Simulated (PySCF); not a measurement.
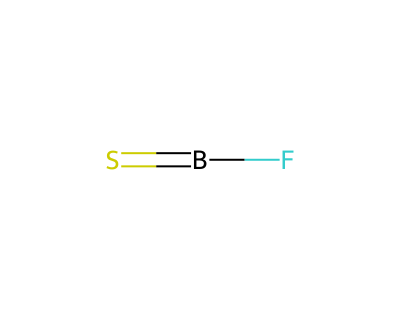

Structural formula above. Computed geometry: PBE0-D3(BJ)/def2-SVP optimisation. No frequency run is at hand to confirm it as a minimum.

Describe the 3D structure.

It has 3 atoms: 1 boron, 1 sulfur and 1 fluorine (BSF). As SMILES it reads `FB=S`. The point group is C∞v. All atoms lie on one line. Coordination: 1 B linear.

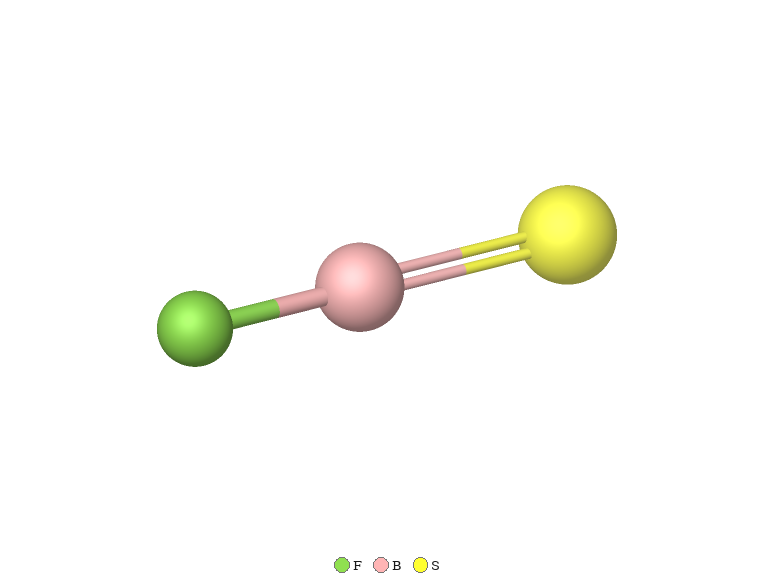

Time and hardware: the PBE0-D3(BJ)/def2-SVP geometry optimisation behind this (3 atoms in its input) took 1.7 s of wall time on one thread (processor not recorded).
